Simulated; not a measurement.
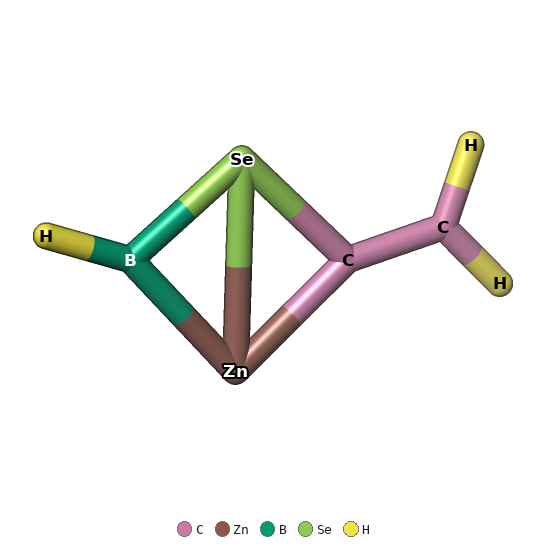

The picture shows the input geometry.

Input:

```yaml
crystal:
  periodic: [false, false, false]
  atoms:
    - {symbol: C, position_ang: [0.627801, 1.780251, 0.154911]}
    - {symbol: C, position_ang: [0.468677, 0.470663, 0.069234]}
    - {symbol: Zn, position_ang: [1.145791, -1.411283, 0.030859]}
    - {symbol: B, position_ang: [-0.787624, -2.150772, -0.189843]}
    - {symbol: Se, position_ang: [-1.341402, -0.327895, -0.143159]}
    - {symbol: H, position_ang: [-0.186293, 2.499383, 0.117613]}
    - {symbol: H, position_ang: [1.627491, 2.189415, 0.270464]}
    - {symbol: H, position_ang: [-1.554441, -3.049761, -0.310090]}
basis:
  gaussian: {orbitals: def2-SVP}
magnetization: {spin_polarized: true, initial_magnetization: 0}
hamiltonian: {xc: {name: BLYP}}
md: {timestep: 0.5 fs, n_steps: 20, ensemble: nvt_nose_hoover, temperature: 1500, initial_velocities: maxwell_boltzmann, seed: 851}
```

It was started with:

```sh
dft run in.yaml --threads 2 --pin off --events-out ev --progress --plain --max-ram 32768MiB --backend cpu
```

Result (its end):

```
mean field -116550.67112730 eV, -4283.1581630460 hartree, gradient 1.1e-5 eV, S^2 0.000000; 1 other end points of the search recorded, 0 dependent functions left out
the calculation of the forces begins
reference -116550.67146259 eV, -4283.1581753675 hartree; 42, 42 occupied and 78, 78 virtual orbitals, 1348 factors
md step    20: t =    10.00 fs  T =   703.8 K  F+E_penalty+E_count = -116550.67112730 eV  E_kin = 0.545828 eV  conserved = -116550.12680040 eV  (37 SCF iters)
Total energy: -116550.67146259 eV, -4283.1581753675 hartree
Atom 0 at     0.711320     1.877277     0.157451 Å, force     3.358998    -3.403445     0.683658 eV/Å
Atom 1 at     0.468547     0.534800     0.027067 Å, force     0.285624     1.184403    -0.030812 eV/Å
Atom 2 at     1.114133    -1.398360     0.035967 Å, force     0.467656    -0.056062    -0.242100 eV/Å
Atom 3 at    -0.752648    -2.259690    -0.273231 Å, force    -0.761045    -0.150250     1.551977 eV/Å
Atom 4 at    -1.340215    -0.347803    -0.140062 Å, force    -0.767786    -0.463843    -0.241271 eV/Å
Atom 5 at     0.179467     2.750947     0.307471 Å, force    -2.209595     1.927732    -0.007350 eV/Å
Atom 6 at     1.818381     2.088325     0.438062 Å, force    -1.165671    -0.290959    -0.653931 eV/Å
Atom 7 at    -1.519442    -3.231002     0.124985 Å, force     0.791819     1.252424    -1.060171 eV/Å
Dipole moment:     0.234819     0.035705     0.082322 e Å
```

The calculation finished and met its thresholds.

Run time: the run behind this (8 atoms in its input) needed 90 s (wall time) on 2 threads of AMD EPYC 7R13. The host was shared, and the program was a development build.
